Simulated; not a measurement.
## ThSi: density-of-states calculation (part 1 of 2)

ThSi (8 atoms in the cell), computed with DFT PBE+U by linear response, scalar-relativistic, plane waves, PAW, no spin polarisation.

It belongs to a series of runs on one base structure; here: U by self-consistent. Figures and captions count atoms from 1; the log counts them from 0 in places.

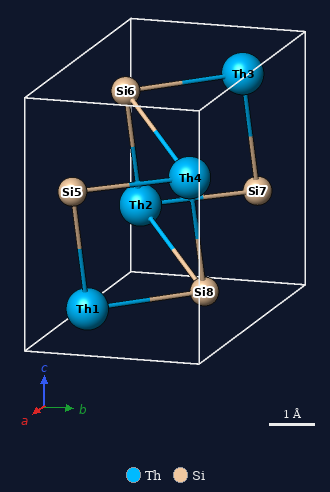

The structure (ball-and-stick view of the cell of the calculation, seen slightly off an axis; atoms are numbered from 1 in the order of the input).

## Input file
```yaml
crystal:
  lattice:
    - [7.9268355573, 0.0, 0.0]
    - [0.0, 4.129420703, 0.0]
    - [0.0, 0.0, 5.8843672887]
  atoms:
    - { symbol: Th, position: [0.82086632, 0.25, 0.1230701672] }
    - { symbol: Th, position: [0.32086632, 0.25, 0.3769298328] }
    - { symbol: Th, position: [0.17913368, 0.75, 0.8769298328] }
    - { symbol: Th, position: [0.67913368, 0.75, 0.6230701672] }
    - { symbol: Si, position: [-0.0391334563, 0.25, 0.6294582223] }
    - { symbol: Si, position: [0.4608665437, 0.25, 0.8705417777] }
    - { symbol: Si, position: [1.0391334563, 0.75, 0.3705417777] }
    - { symbol: Si, position: [0.5391334563, 0.75, 0.1294582223] }
basis:
  ecutwfc: 420
  ecutrho_ratio: 4
kpoints:
  mp_grid: { grid: [4, 6, 4] }
hamiltonian:
  xc: pbe
  hubbard:
    sites: [{ species: Th, l: f, u_eff: self-consistent }]
    lr: { qmesh: [1, 2, 2], max_cycles: 8 }
scf:
  occupations: { method: gaussian, width: 0.05 }
output:
  forces: true
  stress: true
  eigenvalues: true
  populations: true
  hubbard: { sites: [{ species: Th, l: f }] }
  dos: { projected: true, de: 0.02 }
  write_density: true
  write_potential: true
  elf: true
  volumetric_format: npy
```

Command:
```bash
dft run input.yaml --threads 8 --pin off --max-ram 12288MiB --backend cpu --events-out ev --progress --plain --runs-dir out
```

## Log
```
Warning: output.stress: scf.convergence.dr2_threshold = 1e-7 eV (the SCF's general default) is looser than the 8e-10 eV advised for a printed stress (1e-10 eV for each atom of the cell: 8). What an SCF threshold leaves in a stress goes as its square root, and in the free energy as the threshold itself, and one threshold admits the most on a small cell: of the crystals measured, under no hybrid functional and no lock of the moments, on runs that ended without the residual-converged pass, on stresses that held no estimate of that error, the worst erred by over 100 MPa in a component at 1e-7 eV an atom and by under 5 at 1e-10. Set scf.convergence.dr2_threshold to 8e-10 eV or tighter. The threshold is an SCF's pass mark: one that does not reach it within its budget of iterations ends unconverged, or closes short of it on a stop that the run arms, and scf.convergence.dr2_threshold's page says what that costs each kind of run
Th: projections on atomic orbitals take those of the free atom [Xe 4f14 5d10] 5f0 6s2 6p6 6d2 7s2, of charge +0.00 (hamiltonian.pseudopotentials.projection_atoms); the dataset's partial waves leave at most 9.8e-5 of an orbital's norm unspanned inside its sphere
Si: projections on atomic orbitals take those of the free atom [Ne] 3s2 3p2, of charge +0.00 (hamiltonian.pseudopotentials.projection_atoms); the dataset's partial waves leave at most 6.1e-8 of an orbital's norm unspanned inside its sphere
Engine: dft, aarch64-unknown-linux-gnu
Pseudopotentials: kind: paw
Pseudopotential: Th, paw, valence charge 12, recommended cutoff 420 eV (normal), Th.paw
Pseudopotential: Si, paw, valence charge 4, recommended cutoff 420 eV (normal), Si.paw
Functional definition: PBE
  parameter kappa = 0.804
  parameter beta = 0.06672455060314922
  exchange = pbe_x(kappa = kappa, mu = beta*pi^2/3)
  correlation = pbe_c(beta = beta)
davidson cushion auto → on  (block headroom 8 < Hubbard manifold empty extent 28; pin scf.eigensolver.cushion to override)
LR-U cycle 1: input U_eff = [0.000, 0.000, 0.000, 0.000] eV
Crystal: 8 atoms, lattice volume = 192.614 Å³
Basis set: ecut = 420 eV, 3753 PW (Γ), exchange–correlation on 108×60×80 points (8 copies of the dense FFT grid, shifted against one another)
Bands: 40, of which v1, the nominal top of the filled ones, is band 32 counted from 1 (31 counted from 0)
Symmetry: 8 space group operations
Space group: Pnma (ITA 62), of the structure as read, at distance tolerance 5.8e-5 Å
k-points: 36 of 96
Non-local potential: Th, projectors of the file, l = 0: 3, l = 1: 2, l = 2: 2, l = 3: 3
Non-local potential: Si, projectors of the file, l = 0: 2, l = 1: 2, l = 2: 2
PAW form: soft (Blöchl's): semilocal exchange-correlation on the pseudo side does not see the compensation charge
PAW one-centre angular grid: Th, 590 points (default); XC on 64 Gauss nodes
PAW one-centre angular grid: Si, 110 points (default); XC on 64 Gauss nodes
Initial density: superposition of atomic densities (chi_scale 0.1, normalization cell, long waves of neutral atoms under a Hubbard term (reshape's long-wave potential 0.00 eV rms, cloud 3.17 Å wide))
Initial wavefunctions: pseudopotential atomic-orbital guess
Functional: x = pbe(κ = 0.804, μ = 0.2195149727645171), c = pbe(β = 0.06672455060314922)
iter 1 solved again at ethr=2.90e-3 eV; its pass at ethr=1.00e-1 eV (dr2=1.86e0 eV) is discarded
SCF iter   1: F=—  HF=-55484.071480 eV  |F-HF|=—  |Δ(HF+E_count)|=         —  Δρ=2.66e-2  dr2=1.86e0  ethr=2.90e-3  ⟨swp⟩=4.8  Hψ=9555  notcnv=0
preconditioner: auto → Kerker (q_TF=auto, 2.271 Å⁻¹)  [metal: Δε(μ)=0.043 eV  Ē_g=10.459 eV  σ=0.050 eV  W_gap=0.45  n_scr=38 (ndim 8)  ℏωp=20.0 eV  f_vac=0.000  D(μ)=3.51/eV (n_scr^D=16)]
SCF iter   2: F=—  HF=-55483.659086 eV  |F-HF|=—  |Δ(HF+E_count)|=   4.12e-1  Δρ=1.70e-2  dr2=7.89e-1  ethr=2.90e-3  ⟨swp⟩=2.4  Hψ=3187  notcnv=0  defer=1
SCF iter   3: F=—  HF=-55483.476278 eV  |F-HF|=—  |Δ(HF+E_count)|=   1.83e-1  Δρ=5.10e-3  dr2=1.02e-1  ethr=1.23e-3  ⟨swp⟩=6.4  Hψ=5711  notcnv=0  defer=67
iter 4 solved again at ethr=9.75e-6 eV; its pass at ethr=1.59e-4 eV (dr2=6.24e-3 eV) is discarded
SCF iter   4: F=—  HF=-55483.455306 eV  |F-HF|=—  |Δ(HF+E_count)|=   2.10e-2  Δρ=1.60e-3  dr2=6.16e-3  ethr=9.75e-6  ⟨swp⟩=6.2  Hψ=9259  notcnv=0  defer=6
SCF iter   5: F=—  HF=-55483.453700 eV  |F-HF|=—  |Δ(HF+E_count)|=   1.61e-3  Δρ=2.29e-4  dr2=9.41e-5  ethr=9.63e-6  ⟨swp⟩=4.9  Hψ=4391  notcnv=0
SCF iter   6: F=—  HF=-55483.453799 eV  |F-HF|=—  |Δ(HF+E_count)|=   9.83e-5  Δρ=8.30e-5  dr2=2.17e-5  ethr=1.47e-7  ⟨swp⟩=6.7  Hψ=5654  notcnv=0
SCF iter   7: F=—  HF=-55483.453793 eV  |F-HF|=—  |Δ(HF+E_count)|=   5.85e-6  Δρ=1.18e-5  dr2=2.27e-7  ethr=3.39e-8  ⟨swp⟩=4.4  Hψ=3772  notcnv=0
SCF iter   8: F=—  HF=-55483.453793 eV  |F-HF|=—  |Δ(HF+E_count)|=   4.20e-7  Δρ=4.76e-6  dr2=3.33e-8  ethr=3.54e-10  ⟨swp⟩=6.9  Hψ=5934  notcnv=0
SCF iter   9: F=—  HF=-55483.453793 eV  |F-HF|=—  |Δ(HF+E_count)|=   4.13e-9  Δρ=1.37e-6  dr2=7.45e-9  ethr=5.21e-11  ⟨swp⟩=4.7  Hψ=4137  notcnv=0
SCF iter  10: F=—  HF=-55483.453793 eV  |F-HF|=—  |Δ(HF+E_count)|=   2.16e-9  Δρ=3.26e-7  dr2=4.26e-10  ethr=1.16e-11  ⟨swp⟩=4.6  Hψ=3607  notcnv=0
SCF iter  11: F=—  HF=-55483.453793 eV  |F-HF|=—  |Δ(HF+E_count)|=  9.46e-11  Δρ=7.22e-8  dr2=1.98e-11  ethr=1.00e-12  ⟨swp⟩=5.8  Hψ=4775  notcnv=0
SCF iter  12: F=-55483.453793 eV  HF=-55483.453793 eV  |F-HF|=2.18e-11  |Δ(HF+E_count)|=    0.00e0  Δρ=2.90e-8  dr2=2.96e-12  ethr=1.00e-12  ⟨swp⟩=2.0  Hψ=2893  notcnv=0
SCF 1 converged in 12 iterations: F = -55483.453793 eV  dr2 = 2.96e-12
  greatest PAW one-centre occupation: 0.979 electrons in one spin orbital (limit 2), on the Th atom at site 3 (counted from 0), in its partial waves of l = 0
NSCF: frozen V_eff on 36 k-points
NSCF: frozen V_eff on 40 k-points
DFPT response loops at q = (0, 0, 0) (fractional): preconditioner auto → Kerker (q_TF=auto, 2.271 Å⁻¹) (partly filled bands, converged f_vac=0.000); β = 1.00, the filter's whole step (`scf.mixing.beta` (0.50) is not read by the response loops under this deck's `scf.mixing.preconditioner`; to damp them name `kerker` or `kerker_dos`, under which they read `scf.mixing.beta`, and type it under 1.00, their step now; both keys bind the ground state too); Broyden in place of MSR1
NSCF: frozen V_eff on 80 k-points
DFPT response loops at q = (0, 0, -0.5) (fractional): mixed as the last ones told, above
NSCF: frozen V_eff on 80 k-points
DFPT response loops at q = (0, -0.5, 0) (fractional): mixed as the last ones told, above
NSCF: frozen V_eff on 80 k-points
DFPT response loops at q = (0, -0.5, -0.5) (fractional): mixed as the last ones told, above
LR-U cycle 1: largest |computed − input| of the U and V asked for = 1.9189 eV
LR-U cycle 2: input U_eff = [1.919, 1.919, 1.919, 1.919] eV
Initial density: handed on by an earlier stage of this run
Initial wavefunctions: pseudopotential atomic-orbital guess (no wavefunctions were taken with the density)
iter 1 solved again at ethr=1.41e-4 eV; its pass at ethr=1.00e-1 eV (dr2=9.05e-2 eV) is discarded
SCF iter   1: F=—  HF=-55482.080357 eV  |F-HF|=—  |Δ(HF+E_count)|=         —  Δρ=5.32e-3  dr2=8.58e-2  ethr=1.41e-4  ⟨swp⟩=9.1  Hψ=12718  notcnv=0
preconditioner: auto → Kerker (q_TF=auto, 2.271 Å⁻¹)  [metal: Δε(μ)=0.018 eV  Ē_g=10.792 eV  σ=0.050 eV  W_gap=0.20  n_scr=38 (ndim 8)  ℏωp=20.0 eV  f_vac=0.000  D(μ)=3.64/eV (n_scr^D=16)]
SCF iter   2: F=—  HF=-55482.063145 eV  |F-HF|=—  |Δ(HF+E_count)|=   1.72e-2  Δρ=3.24e-3  dr2=3.25e-2  ethr=1.34e-4  ⟨swp⟩=3.1  Hψ=3323  notcnv=0  defer=123
iter 3 solved again at ethr=4.81e-6 eV; its pass at ethr=5.08e-5 eV (dr2=3.08e-3 eV) is discarded
SCF iter   3: F=—  HF=-55482.054446 eV  |F-HF|=—  |Δ(HF+E_count)|=   8.70e-3  Δρ=7.79e-4  dr2=2.92e-3  ethr=4.81e-6  ⟨swp⟩=3.7  Hψ=8926  notcnv=0
SCF iter   4: F=—  HF=-55482.053769 eV  |F-HF|=—  |Δ(HF+E_count)|=   6.77e-4  Δρ=1.82e-4  dr2=8.86e-5  ethr=4.56e-6  ⟨swp⟩=3.7  Hψ=3631  notcnv=0
SCF iter   5: F=—  HF=-55482.053835 eV  |F-HF|=—  |Δ(HF+E_count)|=   6.54e-5  Δρ=7.70e-5  dr2=2.45e-5  ethr=1.39e-7  ⟨swp⟩=5.4  Hψ=5432  notcnv=0
SCF iter   6: F=—  HF=-55482.053828 eV  |F-HF|=—  |Δ(HF+E_count)|=   6.91e-6  Δρ=2.72e-5  dr2=3.66e-6  ethr=3.82e-8  ⟨swp⟩=4.0  Hψ=3299  notcnv=0
SCF iter   7: F=—  HF=-55482.053828 eV  |F-HF|=—  |Δ(HF+E_count)|=   1.69e-7  Δρ=5.47e-6  dr2=7.41e-8  ethr=5.72e-9  ⟨swp⟩=5.2  Hψ=4317  notcnv=0
SCF iter   8: F=—  HF=-55482.053828 eV  |F-HF|=—  |Δ(HF+E_count)|=   7.43e-8  Δρ=2.65e-6  dr2=1.95e-8  ethr=1.16e-10  ⟨swp⟩=6.1  Hψ=5553  notcnv=0
SCF iter   9: F=—  HF=-55482.053828 eV  |F-HF|=—  |Δ(HF+E_count)|=   3.67e-9  Δρ=1.09e-6  dr2=2.98e-9  ethr=3.04e-11  ⟨swp⟩=3.8  Hψ=3621  notcnv=0
SCF iter  10: F=—  HF=-55482.053828 eV  |F-HF|=—  |Δ(HF+E_count)|=  8.00e-10  Δρ=2.02e-7  dr2=5.31e-11  ethr=4.65e-12  ⟨swp⟩=4.9  Hψ=4168  notcnv=0
SCF iter  11: F=-55482.053828 eV  HF=-55482.053828 eV  |F-HF|=3.64e-11  |Δ(HF+E_count)|=  2.91e-11  Δρ=6.86e-8  dr2=6.60e-12  ethr=1.00e-12  ⟨swp⟩=3.5  Hψ=3124  notcnv=0
SCF 2 converged in 11 iterations: F = -55482.053828 eV  dr2 = 6.60e-12
  greatest PAW one-centre occupation: 0.979 electrons in one spin orbital (limit 2), on the Th atom at site 2 (counted from 0), in its partial waves of l = 0
NSCF: frozen V_eff on 36 k-points
NSCF: frozen V_eff on 40 k-points
DFPT response loops at q = (0, 0, 0) (fractional): mixed as the last ones told, above
NSCF: frozen V_eff on 80 k-points
DFPT response loops at q = (0, 0, -0.5) (fractional): mixed as the last ones told, above
NSCF: frozen V_eff on 80 k-points
DFPT response loops at q = (0, -0.5, 0) (fractional): mixed as the last ones told, above
NSCF: frozen V_eff on 80 k-points
DFPT response loops at q = (0, -0.5, -0.5) (fractional): mixed as the last ones told, above
LR-U cycle 2: largest |computed − input| of the U and V asked for = 0.1872 eV
LR-U cycle 3: input U_eff = [1.732, 1.732, 1.732, 1.732] eV
iter 1 solved again at ethr=3.88e-6 eV; its pass at ethr=1.00e-1 eV (dr2=2.48e-3 eV) is discarded
SCF iter   1: F=—  HF=-55482.171287 eV  |F-HF|=—  |Δ(HF+E_count)|=         —  Δρ=4.19e-4  dr2=5.30e-4  ethr=3.88e-6  ⟨swp⟩=16.1  Hψ=17286  notcnv=6
preconditioner: auto → Kerker (q_TF=auto, 2.271 Å⁻¹)  [metal: Δε(μ)=0.023 eV  Ē_g=10.744 eV  σ=0.050 eV  W_gap=0.25  n_scr=38 (ndim 8)  ℏωp=20.0 eV  f_vac=0.000  D(μ)=3.69/eV (n_scr^D=20)]
SCF iter   2: F=—  HF=-55482.171197 eV  |F-HF|=—  |Δ(HF+E_count)|=   9.01e-5  Δρ=2.60e-4  dr2=2.05e-4  ethr=8.28e-7  ⟨swp⟩=2.6  Hψ=2937  notcnv=0
SCF iter   3: F=—  HF=-55482.171147 eV  |F-HF|=—  |Δ(HF+E_count)|=   4.99e-5  Δρ=6.66e-5  dr2=2.23e-5  ethr=3.20e-7  ⟨swp⟩=4.7  Hψ=4445  notcnv=0
iter 4 solved again at ethr=1.07e-9 eV; its pass at ethr=3.48e-8 eV (dr2=6.82e-7 eV) is discarded
SCF iter   4: F=—  HF=-55482.171145 eV  |F-HF|=—  |Δ(HF+E_count)|=   2.25e-6  Δρ=1.59e-5  dr2=6.87e-7  ethr=1.07e-9  ⟨swp⟩=6.1  Hψ=9189  notcnv=0
SCF iter   5: F=—  HF=-55482.171145 eV  |F-HF|=—  |Δ(HF+E_count)|=   3.01e-8  Δρ=3.60e-6  dr2=3.49e-8  ethr=1.07e-9  ⟨swp⟩=3.7  Hψ=3518  notcnv=0
SCF iter   6: F=—  HF=-55482.171145 eV  |F-HF|=—  |Δ(HF+E_count)|=   2.84e-9  Δρ=1.42e-6  dr2=8.82e-9  ethr=5.46e-11  ⟨swp⟩=4.3  Hψ=3749  notcnv=0
SCF iter   7: F=—  HF=-55482.171145 eV  |F-HF|=—  |Δ(HF+E_count)|=   2.45e-9  Δρ=4.68e-7  dr2=1.22e-9  ethr=1.38e-11  ⟨swp⟩=4.1  Hψ=3800  notcnv=0
SCF iter   8: F=—  HF=-55482.171145 eV  |F-HF|=—  |Δ(HF+E_count)|=  2.91e-11  Δρ=1.88e-7  dr2=1.60e-10  ethr=1.91e-12  ⟨swp⟩=5.1  Hψ=3962  notcnv=0
SCF iter   9: F=-55482.171145 eV  HF=-55482.171145 eV  |F-HF|=3.64e-11  |Δ(HF+E_count)|=  8.73e-11  Δρ=4.29e-8  dr2=9.13e-12  ethr=1.00e-12  ⟨swp⟩=3.1  Hψ=2975  notcnv=0
SCF 3 converged in 9 iterations: F = -55482.171145 eV  dr2 = 9.13e-12
NSCF: frozen V_eff on 36 k-points
NSCF: frozen V_eff on 40 k-points
DFPT response loops at q = (0, 0, 0) (fractional): mixed as the last ones told, above
NSCF: frozen V_eff on 80 k-points
DFPT response loops at q = (0, 0, -0.5) (fractional): mixed as the last ones told, above
NSCF: frozen V_eff on 80 k-points
DFPT response loops at q = (0, -0.5, 0) (fractional): mixed as the last ones told, above
NSCF: frozen V_eff on 80 k-points
DFPT response loops at q = (0, -0.5, -0.5) (fractional): mixed as the last ones told, above
LR-U cycle 3: largest |computed − input| of the U and V asked for = 0.0189 eV
LR-U cycle 4: input U_eff = [1.751, 1.751, 1.751, 1.751] eV
iter 1 solved again at ethr=4.13e-6 eV; its pass at ethr=1.00e-1 eV (dr2=2.64e-3 eV) is discarded
```

Run time: the run behind this (8 atoms in its input) took 4.1 min (wall time) on 8 threads of Arm Neoverse V1, with a peak memory of 1.8 GiB. The host was shared, and the program was a development build.
